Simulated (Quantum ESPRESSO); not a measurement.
## Strain and the band edges of CeO2 (invented, started as CdI2)

Wanted: volume and shear deformation potentials of CeO2 (invented, started as CdI2), with elastic constants from the same runs. The cell was relaxed beforehand at this level; its volume lies 24.8 % over that of the starting entry.

Calculated with Quantum ESPRESSO 7.5; DFT PBE, scalar-relativistic, plane waves, SSSP efficiency pseudopotentials.

## 1. Starting point

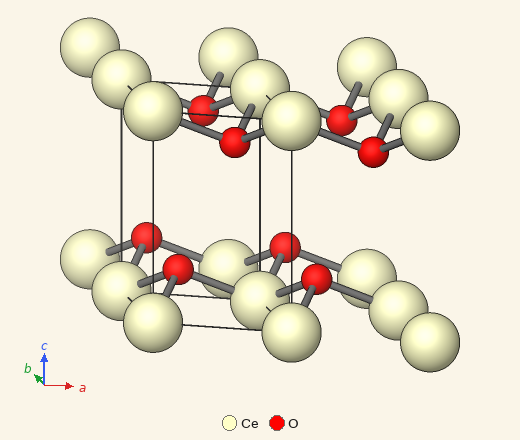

The cell as given, slightly off an axis (cerium light yellow, oxygen red). 2×2×1 cells are drawn. Bonds to atoms that aren't drawn are left out. Some periodic images of atoms are drawn too.

## 2. Ground state

The self-consistent density of the unstrained cell, on which its band runs build.

Contents of scf.in:

```
&control
   calculation = 'scf'
   prefix = 'x'
   outdir = './tmp'
   pseudo_dir = './pseudo'
   tprnfor = .true.
   tstress = .true.
/
&system
   ibrav = 0
   nat = 3
   ntyp = 2
   ecutwfc = 60.0
   ecutrho = 480.0
   occupations = 'fixed'
   nbnd = 14
/
&electrons
   conv_thr = 1.0d-12
   mixing_beta = 0.7
   electron_maxstep = 100
/
ATOMIC_SPECIES
 Ce    140.1160  Ce.upf
 O      15.9990  O.upf
CELL_PARAMETERS angstrom
     3.621493131    0.000000000    0.000000000
    -1.810746566    3.136305051    0.000000000
     0.000000000    0.000000000    5.416138887
ATOMIC_POSITIONS crystal
 Ce     0.000000000   0.000000000   0.000000000
 O      0.333333333   0.666666667   0.167208150
 O      0.666666667   0.333333333   0.832791850
K_POINTS automatic
 9 9 4 0 0 0
```

Launch:

```console
OMP_NUM_THREADS=1 mpirun -n 4 pw.x -nk 4 -in scf.in > scf.out
```

Output:

```text
Program PWSCF v.7.5

     This program is part of the open-source Quantum ESPRESSO suite
     for quantum simulation of materials; please cite
         "P. Giannozzi et al., J. Phys.:Condens. Matter 21 395502 (2009);
         "P. Giannozzi et al., J. Phys.:Condens. Matter 29 465901 (2017);
         "P. Giannozzi et al., J. Chem. Phys. 152 154105 (2020);
     in publications or presentations arising from this work. More details at

     file Ce.upf: wavefunction(s)  6S 0P 5D 0D 4F 0F renormalized
[...]
Total force =     0.000056     Total SCF correction =     0.000000

     Computing stress (Cartesian axis) and pressure

          total   stress  (Ry/bohr**3)                   (kbar)     P=       -1.21
[...]
-0.00000000  -0.00000931  -0.00000000           -0.00       -1.37       -0.00
   0.00000000   0.00000000  -0.00000599            0.00        0.00       -0.88

     Writing all to output data dir ./tmp/x.save/ :
     XML data file, charge density, pseudopotentials, collected wavefunctions

   JOB DONE.
[key lines of the parts left out:]
!    total energy              =    -565.78564844 Ry
convergence has been achieved in  50 iterations
```

It took 77 s on 4 MPI ranks of Arm Neoverse V2, shared host; peak memory 0.25 GiB.

A gap read on the k-mesh alone can miss the band edges.

Numbers from this step:

```
free energy                  : -7697.9059 eV
energy per atom              : -2565.9686 eV
volume per atom              : 20.51 Å³
pressure                     : -0.1207 GPa
gap on the ground-state mesh : 2.299 eV
```

At this level the gap is 2.30 eV on the k-mesh of the self-consistent run, which can miss the band edges.

## 3. Curvature at the band edges

The curvature is taken from levels at small steps around each extremum, in 13 directions and at two step lengths.

Contents of bands.in:

```
&control
  verbosity = 'high'
   calculation = 'bands'
   prefix = 'x'
   outdir = './tmp'
   pseudo_dir = './pseudo'
/
&system
  nbnd = 21
   ibrav = 0
   nat = 3
   ntyp = 2
   ecutwfc = 60.0
   ecutrho = 480.0
   occupations = 'fixed'
/
&electrons
  diago_full_acc = .true.
  diago_thr_init = 1.0d-9
   conv_thr = 1.0d-12
   mixing_beta = 0.7
   electron_maxstep = 100
/
ATOMIC_SPECIES
 Ce    140.1160  Ce.upf
 O      15.9990  O.upf
CELL_PARAMETERS angstrom
     3.621493131    0.000000000    0.000000000
    -1.810746566    3.136305051    0.000000000
     0.000000000    0.000000000    5.416138887
ATOMIC_POSITIONS crystal
 Ce     0.000000000   0.000000000   0.000000000
 O      0.333333333   0.666666667   0.167208150
 O      0.666666667   0.333333333   0.832791850
K_POINTS crystal
 159
   0.000000000  0.000000000 -0.500000000 1
   0.023055141 -0.011527571 -0.500000000 1
   0.000000000  0.019966338 -0.500000000 1
   0.000000000  0.000000000 -0.465519789 1
   0.016302447  0.005967110 -0.500000000 1
   0.016302447 -0.022269556 -0.500000000 1
   0.016302447 -0.008151223 -0.475618809 1
   0.016302447 -0.008151223 -0.524381191 1
      [... 151 more points cut here ...]
```

Launch:

```console
OMP_NUM_THREADS=1 mpirun -n 4 pw.x -nk 4 -in bands.in > bands.out
```

Output:

```text
[banner, memory and clock lines left out]
Program PWSCF v.7.5

     file Ce.upf: wavefunction(s)  6S 0P 5D 0D 4F 0F renormalized
     file O.upf: wavefunction(s)  2P renormalized

     Atomic positions and unit cell read from directory:
     ./tmp/x.save/

     Message from routine setup:
     using ibrav=0 with symmetry is DISCOURAGED, use correct ibrav instead

     G-vector sticks info

     bravais-lattice index     =            0
     lattice parameter (alat)  =       6.8436  a.u.
     unit-cell volume          =     415.1379 (a.u.)^3
[...]
7.7847   7.8755   7.8775  11.0791  11.0871

          k = 0.0000 0.0231-0.3343 (  3316 PWs)   bands (ev):

[...]
7.7847   7.8755   7.8775  11.0791  11.0871

          k = 0.0000 0.0000-0.3113 (  3326 PWs)   bands (ev):

[...]
7.7852   7.8814   7.8814  11.0795  11.0795

     [... levels at further points cut ...]
          k = 0.2423 0.3469-0.3609 (  3251 PWs)   bands (ev):

   -27.5438 -13.3954 -12.2404 -10.3916  -8.9095  -7.6771   2.5156   2.7892
     3.0047   3.6594   4.1355   4.3765   6.8266   6.8805   6.9613   7.0739
     7.1773   7.3986   7.7662  11.3520  11.3684

     XML data file, pseudopotentials, collected wavefunctions
```

It took 32 s on 4 MPI ranks; peak memory 0.23 GiB; 2.2 min of CPU time.

This step gave:

| Quantity | Value |
| --- | --- |
| gap | 2.297 eV |
| least direct gap at the extrema | 2.451 eV |

Principal masses from central differences at 0.008 and 0.03 1/Å; none where several bands meet, where no mass tensor could be fitted or where the gap at the point is too small for a parabola; 0.04 and 0.08 1/Å away from Γ, extrapolated to zero step, since the plane-wave count jumps with k. Band extrema:

| band | point | k1 | k2 | k3 | valleys in the zone | degeneracy | E - E_VBM (eV) | direct gap there (eV) | m1 (m_e) | m2 (m_e) | m3 (m_e) | DOS mass of one valley (m_e) | conductivity mass (m_e) | non-parabolicity (1/eV) |
| --- | --- | --- | --- | --- | --- | --- | --- | --- | --- | --- | --- | --- | --- | --- |
| conduction | A | 0 | 0 | 0.5 | 1 | 1 | 2.297 | 2.618 | 9.48 | 9.51 | 18.1 | 11.8 | 11.3 | - |
| conduction | M | 0 | -0.5 | 0 | 3 | 1 | 2.435 | 2.566 | - | - | - | - | - | - |
| valence | (0.22,0.22,-0.5) | 0.2157 | 0.2157 | 0.5 | 6 | 1 | 0 | 2.451 | 1.33 | 9.74 | 22.5 | 6.62 | 3.33 | - |

The refined gap is 2.297 eV, within a few meV of the value on the ground-state mesh. Spin–orbit coupling is left out, and with these heavy atoms it can move the edges and change the masses.

## 4. Ground state of the strained cell: uniform, +1 %

Uniform scaling of the cell gives the volume potentials and the stiffness against it.

The cell differs from the one that the last finished run ended in (a 3.621 → 3.658 Å, b 3.621 → 3.658 Å, c 5.416 → 5.470 Å).

Contents of relax.in:

```
&control
   calculation = 'relax'
   prefix = 'x'
   outdir = './tmp'
   pseudo_dir = './pseudo'
   tprnfor = .true.
   tstress = .true.
   forc_conv_thr = 1.5d-04
   etot_conv_thr = 1.0d-06
   nstep = 40
/
&system
   ibrav = 0
   nat = 3
   ntyp = 2
   ecutwfc = 60.0
   ecutrho = 480.0
   occupations = 'fixed'
   nbnd = 14
/
&electrons
   conv_thr = 1.0d-10
   mixing_beta = 0.7
   electron_maxstep = 100
/
&ions
/
ATOMIC_SPECIES
 Ce    140.1160  Ce.upf
 O      15.9990  O.upf
CELL_PARAMETERS angstrom
     3.657708062    0.000000000    0.000000000
    -1.828854031    3.167668101    0.000000000
     0.000000000    0.000000000    5.470300276
ATOMIC_POSITIONS crystal
 Ce     0.000000000   0.000000000   0.000000000
 O      0.333333333   0.666666667   0.167208150
 O      0.666666667   0.333333333   0.832791850
K_POINTS automatic
 6 6 4 0 0 0
```

Launch:

```console
OMP_NUM_THREADS=1 mpirun -n 4 pw.x -nk 4 -in relax.in > relax.out
```

Output:

```text
[banner, memory and clock lines left out]
Program PWSCF v.7.5

     file Ce.upf: wavefunction(s)  6S 0P 5D 0D 4F 0F renormalized
     file O.upf: wavefunction(s)  2P renormalized
     Message from routine setup:
     using ibrav=0 with symmetry is DISCOURAGED, use correct ibrav instead

     G-vector sticks info

     bravais-lattice index     =            0
     lattice parameter (alat)  =       6.9121  a.u.
     unit-cell volume          =     427.7170 (a.u.)^3
[...]
bfgs converged in   6 scf cycles and   5 bfgs steps
     (criteria: energy <  1.0E-06 Ry, force <  1.5E-04 Ry/Bohr)

     End of BFGS Geometry Optimization

     Final energy             =    -565.7848845978 Ry

     File ./tmp/x.bfgs deleted, as requested
Begin final coordinates

ATOMIC_POSITIONS (crystal)
[...]
O                0.3333333330        0.6666666670        0.1624194076
O                0.6666666670        0.3333333330        0.8375805924
End final coordinates

     XML data file, charge density, pseudopotentials, collected wavefunctions
[key lines of the parts left out:]
!    total energy              =    -565.78488460 Ry
convergence has been achieved in   3 iterations
```

Elapsed: 2.9 min, on 4 MPI ranks; peak memory 0.26 GiB.

Relaxation path:

| step | energy less that of the first step (eV) | largest force (eV/Å) |
| --- | --- | --- |
| 1 | 0.0000 | 0.2653 |
| 2 | -0.0026 | 0.2102 |
| 3 | -0.0048 | 0.1494 |
| 4 | -0.0066 | 0.0580 |
| 5 | -0.0070 | 0.0002 |
| 6 | -0.0070 | 0.0001 |

The atoms that moved most (Å):

| atom | dx | dy | dz | length |
| --- | --- | --- | --- | --- |
| O2 | 0.000 | 0.000 | -0.026 | 0.026 |
| O3 | 0.000 | 0.000 | 0.026 | 0.026 |

Final coordinates:

```cif
data_structure
_symmetry_space_group_name_H-M 'P 1'
_symmetry_Int_Tables_number 1
_cell_length_a 3.6577
_cell_length_b 3.6577
_cell_length_c 5.4703
_cell_angle_alpha 90.000
_cell_angle_beta 90.000
_cell_angle_gamma 120.000
_cell_volume 63.38
loop_
_atom_site_label
_atom_site_type_symbol
_atom_site_fract_x
_atom_site_fract_y
_atom_site_fract_z
_atom_site_occupancy
Ce1 Ce 0.00000 0.00000 0.00000 1
O2 O 0.33333 0.66667 0.16242 1
O3 O 0.66667 0.33333 0.83758 1
```

The relaxation ends 2.3 meV an atom lower, with a largest force of 1.5e-4 eV/Å.

## 5. Strained cell: uniform, +1 %

The levels at the band extrema in this cell.

Contents of bands.in:

```
&control
  verbosity = 'high'
   calculation = 'bands'
   prefix = 'x'
   outdir = './tmp'
   pseudo_dir = './pseudo'
/
&system
  nbnd = 18
   ibrav = 0
   nat = 3
   ntyp = 2
   ecutwfc = 60.0
   ecutrho = 480.0
   occupations = 'fixed'
/
&electrons
  diago_full_acc = .true.
  diago_thr_init = 1.0d-9
   conv_thr = 1.0d-10
   mixing_beta = 0.7
   electron_maxstep = 100
/
ATOMIC_SPECIES
 Ce    140.1160  Ce.upf
 O      15.9990  O.upf
CELL_PARAMETERS angstrom
     3.657708062    0.000000000    0.000000000
    -1.828854031    3.167668101    0.000000000
     0.000000000    0.000000000    5.470300276
ATOMIC_POSITIONS crystal
 Ce     0.000000000   0.000000000   0.000000000
 O      0.333333333   0.666666667   0.162419408
 O      0.666666667   0.333333333   0.837580592
K_POINTS crystal
 7
   0.000000000  0.000000000  0.500000000 1
   0.500000000  0.500000000  0.000000000 1
   0.000000000  0.500000000  0.000000000 1
   0.500000000  0.000000000  0.000000000 1
  -0.431323089  0.215661545  0.500000000 1
  -0.215661544 -0.215661545  0.500000000 1
  -0.215661544  0.431323089  0.500000000 1
```

Launch:

```console
OMP_NUM_THREADS=1 mpirun -n 4 pw.x -nk 4 -in bands.in > bands.out
```

Output:

```text
[banner, memory and clock lines left out]
Program PWSCF v.7.5

     file Ce.upf: wavefunction(s)  6S 0P 5D 0D 4F 0F renormalized
     file O.upf: wavefunction(s)  2P renormalized

     Atomic positions and unit cell read from directory:
     ./tmp/x.save/

     Message from routine setup:
     using ibrav=0 with symmetry is DISCOURAGED, use correct ibrav instead

     G-vector sticks info

     bravais-lattice index     =            0
     lattice parameter (alat)  =       6.9121  a.u.
     unit-cell volume          =     427.7170 (a.u.)^3
[...]
-27.8470 -14.0939 -11.4345 -10.7049 -10.6101  -7.3114   1.7261   2.5470
[...]
6.8302   7.2785

          k = 0.0000 0.5774 0.0000 (  3342 PWs)   bands (ev):

[...]
6.8302   7.2785

          k = 0.5000 0.2887 0.0000 (  3342 PWs)   bands (ev):

[...]
6.8302   7.2785

     [... levels at further points cut ...]
          k =-0.2157 0.3735 0.3343 (  3362 PWs)   bands (ev):

   -27.8765 -13.5940 -12.5067 -10.7183  -9.1862  -8.0583   2.3240   2.6069
     2.6944   3.4088   3.8610   4.1315   6.4847   6.5374   6.6198   6.7275
     6.8369   7.0209

     XML data file, pseudopotentials, collected wavefunctions
```

Elapsed: 3.6 s, on 4 MPI ranks; peak memory 0.23 GiB.

From the highest filled level of the list; bands 1 to 12 are filled. Levels at the listed points:

| k1 | k2 | k3 | band 10 (eV) | band 11 (eV) | band 12 (eV) | band 13 (eV) | band 14 (eV) | band 15 (eV) |
| --- | --- | --- | --- | --- | --- | --- | --- | --- |
| 0 | 0 | 0.5 | -0.9005 | -0.3011 | -0.3011 | 2.212 | 2.413 | 2.413 |
| 0.5 | 0.5 | 0 | -0.3336 | -0.2903 | -0.1913 | 2.345 | 2.363 | 2.453 |
| 0 | 0.5 | 0 | -0.3336 | -0.2903 | -0.1913 | 2.345 | 2.363 | 2.453 |
| 0.5 | 0 | 0 | -0.3336 | -0.2903 | -0.1913 | 2.345 | 2.363 | 2.453 |
| -0.4313 | 0.2157 | 0.5 | -0.7227 | -0.2705 | 0 | 2.353 | 2.406 | 2.488 |
| -0.2157 | -0.2157 | 0.5 | -0.7227 | -0.2705 | 0 | 2.353 | 2.406 | 2.488 |
| -0.2157 | 0.4313 | 0.5 | -0.7227 | -0.2705 | 0 | 2.353 | 2.406 | 2.488 |

## 6. Ground state of the strained cell: uniform, -1 %

The opposite sign, so that central differences cancel the even orders.

The cell differs from the one that the last finished run ended in (a 3.658 → 3.585 Å, b 3.658 → 3.585 Å, c 5.470 → 5.362 Å).

Changes to relax.in since step 4:

```diff
@@ -31,5 +31,5 @@
 CELL_PARAMETERS angstrom
-     3.657708062    0.000000000    0.000000000
-    -1.828854031    3.167668101    0.000000000
-     0.000000000    0.000000000    5.470300276
+     3.585278200    0.000000000    0.000000000
+    -1.792639100    3.104942000    0.000000000
+     0.000000000    0.000000000    5.361977498
 ATOMIC_POSITIONS crystal
```

Launch:

```console
OMP_NUM_THREADS=1 mpirun -n 4 pw.x -nk 4 -in relax.in > relax.out
```

Output:

```text
[banner, memory and clock lines left out]
Program PWSCF v.7.5

     file Ce.upf: wavefunction(s)  6S 0P 5D 0D 4F 0F renormalized
     file O.upf: wavefunction(s)  2P renormalized
     Message from routine setup:
     using ibrav=0 with symmetry is DISCOURAGED, use correct ibrav instead

     G-vector sticks info

     bravais-lattice index     =            0
     lattice parameter (alat)  =       6.7752  a.u.
     unit-cell volume          =     402.8079 (a.u.)^3
[...]
bfgs converged in   6 scf cycles and   5 bfgs steps
     (criteria: energy <  1.0E-06 Ry, force <  1.5E-04 Ry/Bohr)

     End of BFGS Geometry Optimization

     Final energy             =    -565.7847192048 Ry

     File ./tmp/x.bfgs deleted, as requested
Begin final coordinates

ATOMIC_POSITIONS (crystal)
[...]
O                0.3333333330        0.6666666670        0.1721157548
O                0.6666666670        0.3333333330        0.8278842452
End final coordinates

     XML data file, charge density, pseudopotentials, collected wavefunctions
[key lines of the parts left out:]
!    total energy              =    -565.78471920 Ry
convergence has been achieved in   3 iterations
```

It took 3 min on 4 MPI ranks; peak memory 0.25 GiB.

Step by step:

| step | energy less that of the first step (eV) | largest force (eV/Å) |
| --- | --- | --- |
| 1 | 0.0000 | 0.2906 |
| 2 | -0.0031 | 0.2243 |
| 3 | -0.0056 | 0.1515 |
| 4 | -0.0075 | 0.0428 |
| 5 | -0.0076 | 0.0002 |
| 6 | -0.0076 | 0.0001 |

The atoms that moved most (Å):

| atom | dx | dy | dz | length |
| --- | --- | --- | --- | --- |
| O3 | 0.000 | 0.000 | -0.026 | 0.026 |
| O2 | 0.000 | 0.000 | 0.026 | 0.026 |

The relaxed structure:

```
Ce O
1.0
     3.58528    0.00000    0.00000
    -1.79264    3.10494    0.00000
     0.00000    0.00000    5.36198
Ce O
1 2
Direct
  0.00000 0.00000 0.00000
  0.33333 0.66667 0.17212
  0.66667 0.33333 0.82788
```

The relaxation ends 2.5 meV an atom lower, with a largest force of 1.4e-4 eV/Å.

## 7. Strained cell: uniform, -1 %

Changes to bands.in since step 5:

```diff
@@ -27,9 +27,9 @@
 CELL_PARAMETERS angstrom
-     3.657708062    0.000000000    0.000000000
-    -1.828854031    3.167668101    0.000000000
-     0.000000000    0.000000000    5.470300276
+     3.585278200    0.000000000    0.000000000
+    -1.792639100    3.104942000    0.000000000
+     0.000000000    0.000000000    5.361977498
 ATOMIC_POSITIONS crystal
  Ce     0.000000000   0.000000000   0.000000000
- O      0.333333333   0.666666667   0.162419408
- O      0.666666667   0.333333333   0.837580592
+ O      0.333333333   0.666666667   0.172115755
+ O      0.666666667   0.333333333   0.827884245
 K_POINTS crystal
```

Launch:

```console
OMP_NUM_THREADS=1 mpirun -n 4 pw.x -nk 4 -in bands.in > bands.out
```

Output:

```text
[banner, memory and clock lines left out]
Program PWSCF v.7.5

     file Ce.upf: wavefunction(s)  6S 0P 5D 0D 4F 0F renormalized
     file O.upf: wavefunction(s)  2P renormalized

     Atomic positions and unit cell read from directory:
     ./tmp/x.save/

     Message from routine setup:
     using ibrav=0 with symmetry is DISCOURAGED, use correct ibrav instead

     G-vector sticks info

     bravais-lattice index     =            0
     lattice parameter (alat)  =       6.7752  a.u.
     unit-cell volume          =     402.8079 (a.u.)^3
[...]
-27.1524 -13.7246 -10.9893 -10.0398  -9.9585  -6.5737   2.2240   2.9764
[...]
7.5229   8.0183

          k = 0.0000 0.5774 0.0000 (  3154 PWs)   bands (ev):

[...]
7.5229   8.0183

          k = 0.5000 0.2887 0.0000 (  3154 PWs)   bands (ev):

[...]
7.5229   8.0183

     [... levels at further points cut ...]
          k =-0.2157 0.3735 0.3343 (  3140 PWs)   bands (ev):

   -27.1895 -13.1785 -12.0837 -10.0660  -8.4747  -7.3598   2.8656   3.0873
     3.2243   3.9282   4.4349   4.6414   7.1878   7.2451   7.3022   7.4444
     7.5386   7.7365

     XML data file, pseudopotentials, collected wavefunctions
```

The job ended after 3.3 s (4 MPI ranks; peak memory 0.22 GiB).

From the highest filled level of the list; bands 1 to 12 are filled. Levels at the listed points:

| k1 | k2 | k3 | band 10 (eV) | band 11 (eV) | band 12 (eV) | band 13 (eV) | band 14 (eV) | band 15 (eV) |
| --- | --- | --- | --- | --- | --- | --- | --- | --- |
| 0 | 0 | 0.5 | -0.9835 | -0.3411 | -0.3411 | 2.38 | 2.62 | 2.62 |
| 0.5 | 0.5 | 0 | -0.436 | -0.0865 | -0.0728 | 2.522 | 2.549 | 2.658 |
| 0 | 0.5 | 0 | -0.436 | -0.0865 | -0.0728 | 2.522 | 2.549 | 2.658 |
| 0.5 | 0 | 0 | -0.436 | -0.0865 | -0.0728 | 2.522 | 2.549 | 2.658 |
| -0.4313 | 0.2157 | 0.5 | -0.7132 | -0.2065 | 0 | 2.546 | 2.604 | 2.661 |
| -0.2157 | -0.2157 | 0.5 | -0.7132 | -0.2065 | 0 | 2.546 | 2.604 | 2.661 |
| -0.2157 | 0.4313 | 0.5 | -0.7132 | -0.2065 | 0 | 2.546 | 2.604 | 2.661 |

(Continued in part 2 of 3.)

[Launcher and loader lines and one remark on files are left out of these logs.]

[Logs are printed without paths, hosts, clocks, repeated set-up lines and the standing remarks that a program may print on its own settings, such as how far it seeks lower states.]

[Hosts, paths, dates, database ids (printed as entryN), source tags and the programs' standing remarks are cut or masked in the printed files.]
